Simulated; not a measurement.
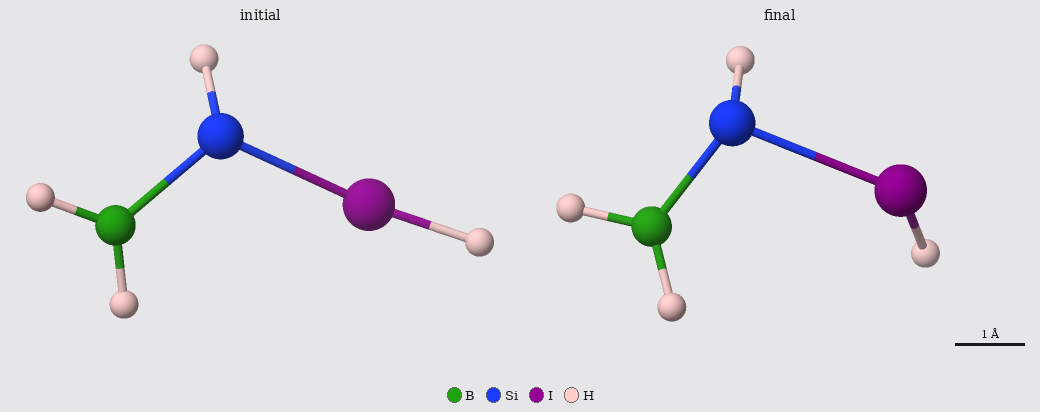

The structure of BSiH4I before (left) and after (right) a relaxation, at one scale.

The picture is a ball-and-stick view, seen face on.

The calculation used an electronic-structure code, RKS PBE-D4/def2-SVP.

Input
```yaml
crystal:
  periodic: [false, false, false]
  atoms:
    - {symbol: B, position_ang: [-1.072866, 0.043283, -0.667555]}
    - {symbol: Si, position_ang: [0.647580, 0.145527, 0.359703]}
    - {symbol: I, position_ang: [1.346079, -1.997773, 1.321200]}
    - {symbol: H, position_ang: [-1.702057, -0.961440, -0.795808]}
    - {symbol: H, position_ang: [-1.483680, 1.046295, -1.174813]}
    - {symbol: H, position_ang: [1.824169, -3.262872, 2.351226]}
    - {symbol: H, position_ang: [1.748603, 0.611835, -0.526364]}
basis:
  gaussian: {orbitals: def2-SVP}
hamiltonian: {xc: pbe, dispersion: d4}
relax: {f_tol: 0.03, max_steps: 250}
```

Run as
```bash
dft run in.yaml --threads 2 --pin off --events-out ev --progress --plain --max-ram 4352MiB
```

**Describe what moved and what it gained.**

The energy falls by 37.9 kcal/mol in 14 accepted moves (15 points after the start). Largest force component: 2.6 eV/Å at the start, 0.027 eV/Å at the end. The line search rejected the trial step at point 11 of the run, counted from 0. The largest move after the best rigid fit is that of H6, 1.26 Å. Largest moves by element: H 1.26 Å, I 0.75 Å, Si 0.33 Å, B 0.26 Å. Among the contacts that change: Si2–I3 2.451 → 2.644 Å, B1–Si2 2.006 → 1.949 Å, Si2–H7 1.488 → 1.520 Å, B1–H4 1.192 → 1.219 Å. Bond angles that change, for instance: Si2–I3–H6 165.6° → 116.2°, I3–Si2–H7 107.3° → 96.3°, B1–Si2–I3 113.6° → 105.1°.

Timing: the run behind this (7 atoms in its input) took 20 s on 2 threads of Arm Neoverse V2. The host was shared, and the program was a development build.
